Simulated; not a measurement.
## What a change does: band-structure calculation on ZnCd₃S₄

System: ZnCd₃S₄ (Amm2, 8 atoms in the cell).
Method of the first run: DFT PBE, scalar-relativistic, plane waves, PAW, no spin polarisation.

The structure was made by a generator, so it may or may not be a known phase. Text and figures count atoms from 1; the logs count them from 0 in places.

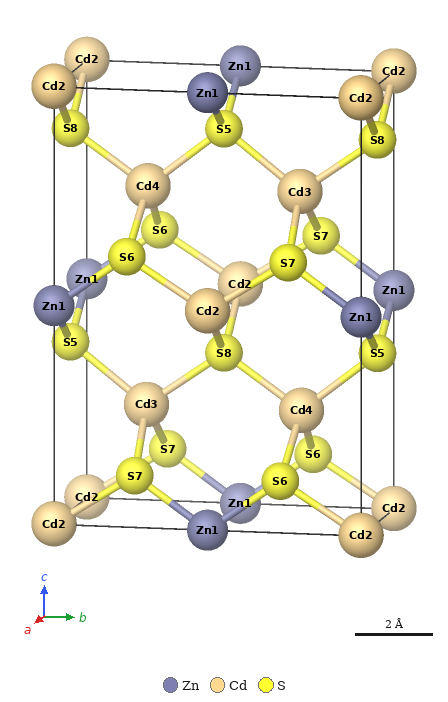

Fig. 1: The structure as given in the input (ball-and-stick view of the cell 2 times as large as that of the calculation, set on its symmetry axes, seen slightly off an axis; atoms are numbered from 1 in the order of the input). An atom can appear more than once, as a periodic image. Near neighbours in the periodic cell (some may lie outside the picture): Zn has 4 S at 2.39 to 2.43 Å; Cd has 4 S at 2.52 to 2.58 Å; S has 2 Cd at 2.58 Å and 2 Zn at 2.43 Å; S has 3 Cd at 2.55 to 2.56 Å and 1 Zn at 2.39 Å; S has 4 Cd at 2.52 to 2.53 Å.

Input, the first run:
```yaml
crystal:
  lattice:
    - [4.0963099, 0.0, 0.0]
    - [0.0, 4.1090829, 5.8154348]
    - [0.0, -4.1090829, 5.8154348]
  atoms:
    - { symbol: Zn, position: [0.0, 0.500097, 0.500097] }
    - { symbol: Cd, position: [0.0, 0.001543, 0.001543] }
    - { symbol: Cd, position: [0.5, 0.497557, 0.002467] }
    - { symbol: Cd, position: [0.5, 0.002467, 0.497557] }
    - { symbol: S, position: [0.5, 0.386903, 0.386903] }
    - { symbol: S, position: [0.0, 0.855617, 0.381093] }
    - { symbol: S, position: [0.0, 0.381093, 0.855617] }
    - { symbol: S, position: [0.5, 0.874723, 0.874723] }
basis:
  ecutwfc: 420
kpoints:
  mp_grid: { grid: [8, 4, 4] }
  band_path: { path: [VBM, CBM], npoints: 2 }
hamiltonian:
  xc: pbe
scf:
  occupations: { method: gaussian, width: 0.02 }
output:
  forces: false
  stress: false
  eigenvalues: true
checkpoint:
  read: start.run
  write: ck
  compress: false
  write_wavefunctions: false
  write_every: 100000
```

Command:
```bash
dft run input.yaml --threads 4 --pin off --max-ram 8192MiB --backend cpu --events-out ev --progress --plain --runs-dir out
```

Hardware: 4 threads of Arm Neoverse V1, 24 GiB of memory available, shared host.

Output, shortened to warnings, some set-up lines, iterations and results (the first run):
```
Warning: checkpoint.read: basis.xc_grid differs: saved 2, current 1 (points along each axis for each point of the dense box; where the key is left out runs that use forces, runs that use the stress, dielectric runs by a finite field, finite-displacement phonons, runs of phonons.displacement_patterns under a GGA or a meta-GGA, phonons by method: dfpt, dielectric runs by the response, runs on …
Basis set: ecut = 420 eV, 3835 PW (Γ)
Symmetry: 4 space group operations
k-points: 35 of 128 (time reversal used)
Initial density: read from a saved state, or passed on in memory by an earlier SCF of this step, an earlier step, the calling program or the single point that the run made first
[...]
SCF iter   1: F=—  HF=-31696.070909 eV  |F-HF|=—  |Δ(HF+E_count)|=         —  Δρ=4.67e-6  dr2=4.85e-8  ethr=1.05e-7  ⟨swp⟩=3.3  Hψ=13621  notcnv=0
SCF iter   2: F=—  HF=-31696.070915 eV  |F-HF|=—  |Δ(HF+E_count)|=   5.95e-6  Δρ=2.49e-6  dr2=1.89e-8  ethr=5.05e-11  ⟨swp⟩=5.3  Hψ=6081  notcnv=0
SCF iter   3: F=-31696.070915 eV  HF=-31696.070915 eV  |F-HF|=1.40e-9  |Δ(HF+E_count)|=   3.07e-8  Δρ=2.06e-6  dr2=7.96e-9  ethr=1.97e-11  ⟨swp⟩=1.0  Hψ=5156  notcnv=0
SCF 1 converged in 3 iterations: F = -31696.070915 eV  dr2 = 7.96e-9
NSCF: frozen V_eff on 52 k-points
NSCF: frozen V_eff on 52 k-points
NSCF: frozen V_eff on 52 k-points
NSCF: frozen V_eff on 16 k-points
NSCF: frozen V_eff on 7 k-points
NSCF: frozen V_eff on 5 k-points
NSCF: frozen V_eff on 5 k-points
NSCF: frozen V_eff on 5 k-points
NSCF: frozen V_eff on 5 k-points
NSCF: frozen V_eff on 3 k-points
SCF converged after 3 iterations
Free energy (F): -31696.070915 eV
Harris-Foulkes:  -31696.070915 eV  (|F-HF|=1.40e-9)
Internal energy: -31696.070915 eV  (E = F + TS)
E sigma→0 (E₀):  -31696.070915 eV
Fermi energy:    6.747931 eV
--- Per-component energies (eV) ---
  E_band       = -1557.667400
  E_kinetic    = 2070.072980
  E_local      = -14379.892829  (includes V_loc(G=0)·N_el)
  E_nonlocal   = 830.109057
  E_hartree    = 6513.357871
  E_xc         = -1054.026457
  E_vxc        = -1064.111800  (∫ρ·V_xc dr)
  E_paw        = -16481.122716  (= ΣΔE_a)
  E_vpaw       = -2040.560418  (= ΣTr[D̂ρ^β])
  E_aug_tail   = -0.000303  (compensation charges beyond the density's cutoff)
  E_ewald      = -9194.568517
  E_smearing   = -0.000000  (= −TS)
  E_closure    = -0.000000  (closes the sum)
  Σ components = -31696.070915   (vs F -31696.070915, Δ=0.00e0)
```

The input of the second run differs as follows (lines with − go, lines with + come):
```diff
-  ecutwfc: 420
+  ecutwfc: 500
-  xc: pbe
+  xc: r2scan
```

Predict how the results change.

The total energies belong to different methods, so their difference says nothing on which is more stable or more accurate. The gap on the mesh goes from 1.13 to 1.59 eV. The functional changes from PBE to r2SCAN. The plane waves at Γ go from 3835 to 4925. On the same kind of shared host the second run took about 1.7 times as long.

Output, shortened to warnings, some set-up lines, iterations and results (the second run):
```
Basis set: ecut = 500 eV, 4925 PW (Γ), exchange–correlation on 120×216×216 points (64 copies of the dense FFT grid, shifted against one another)
Symmetry: 4 space group operations
k-points: 35 of 128 (time reversal used)
Initial density: read from a saved state, or passed on in memory by an earlier SCF of this step, an earlier step, the calling program or the single point that the run made first
[...]
SCF iter   1: F=—  HF=-31760.091042 eV  |F-HF|=—  |Δ(HF+E_count)|=         —  Δρ=2.34e-6  dr2=1.12e-8  dr2_τ=8.85e-10  ethr=8.77e-8  ⟨swp⟩=5.5  Hψ=17545  notcnv=0
SCF iter   2: F=-31760.091039 eV  HF=-31760.091039 eV  |F-HF|=2.99e-9  |Δ(HF+E_count)|=   3.59e-6  Δρ=2.02e-6  dr2=6.58e-9  dr2_τ=6.85e-11  ethr=1.17e-11  ⟨swp⟩=7.6  Hψ=9428  …
SCF 1 converged in 2 iterations: F = -31760.091039 eV  dr2 = 6.58e-9
NSCF: frozen V_eff on 52 k-points
NSCF: frozen V_eff on 52 k-points
NSCF: frozen V_eff on 52 k-points
NSCF: frozen V_eff on 16 k-points
NSCF: frozen V_eff on 7 k-points
NSCF: frozen V_eff on 5 k-points
NSCF: frozen V_eff on 5 k-points
NSCF: frozen V_eff on 5 k-points
NSCF: frozen V_eff on 5 k-points
NSCF: frozen V_eff on 3 k-points
SCF converged after 2 iterations
Free energy (F): -31760.091039 eV
Harris-Foulkes:  -31760.091039 eV  (|F-HF|=2.99e-9)
Internal energy: -31760.091039 eV  (E = F + TS)
E sigma→0 (E₀):  -31760.091039 eV
Fermi energy:    6.707794 eV
--- Per-component energies (eV) ---
  E_band       = -1647.701703
  E_kinetic    = 2069.807425
  E_local      = -14392.433354  (includes V_loc(G=0)·N_el)
  E_nonlocal   = 837.011623
  E_hartree    = 6525.074504
  E_xc         = -993.700823
  E_vxc        = -1166.140450  (∫ρ·V_xc dr)
  E_paw        = -16608.965863  (= ΣΔE_a)
  E_vpaw       = -2118.525469  (= ΣTr[D̂ρ^β])
  E_aug_tail   = -0.000035  (compensation charges beyond the density's cutoff)
  E_vtau       = 72.425039  (kinetic-family band-sum trace: ∫τ·v_τ [+ j·A + Jᵃ·Aᵃ] dr)
  E_ewald      = -9194.568517
  E_core_change = -2.315998  (= ΣΔE_core)
  E_smearing   = -0.000000  (= −TS)
  E_closure    = -0.000000  (closes the sum)
  Σ components = -31760.091039   (vs F -31760.091039, Δ=0.00e0)
```

The two runs side by side:

```tsv
quantity	the first run	the second run
outcome	converged	converged
free energy per atom (eV)	−3962.0089	−3970.0114
gap on the mesh (eV)	1.13	1.59
irreducible k-points	35	35
plane waves at Γ	3835	4925
wall time (shared host)	39 s	68 s
```
